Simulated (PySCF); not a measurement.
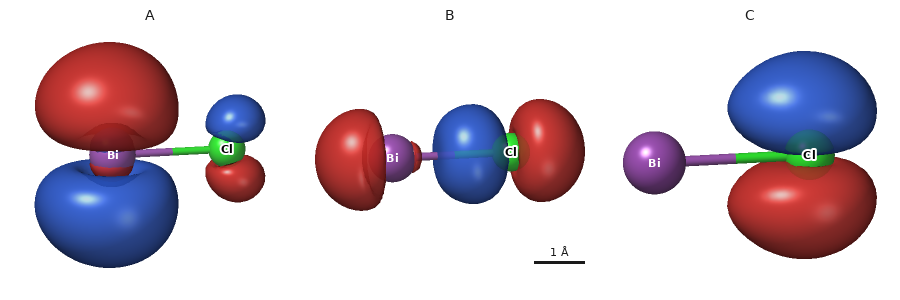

The picture shows: BiCl (triplet). Three frontier β-spin orbitals, each drawn at the value that holds 80 % of its norm (red and blue are the two phases), in no order; of a degenerate pair one member is drawn.

Core potentials replace the inner electrons of Bi.

Computed with PBE0/cc-pVTZ(-PP), non-relativistic Hamiltonian with scalar-relativistic core potentials where named, at a bond length of 2.450 Å (PySCF 2.14.0).

Q: Label each orbital by symmetry, say whether it is occupied, and order them by energy.

A: Orbital B: σ, occupied in this spin, −9.56 eV; shared between the atoms (Bi 30 %, Cl 70 %).
Orbital C: π, occupied in this spin, −8.86 eV; mainly on Cl (95 %).
Orbital A: π, empty in this spin, −2.92 eV; mainly on Bi (95 %).
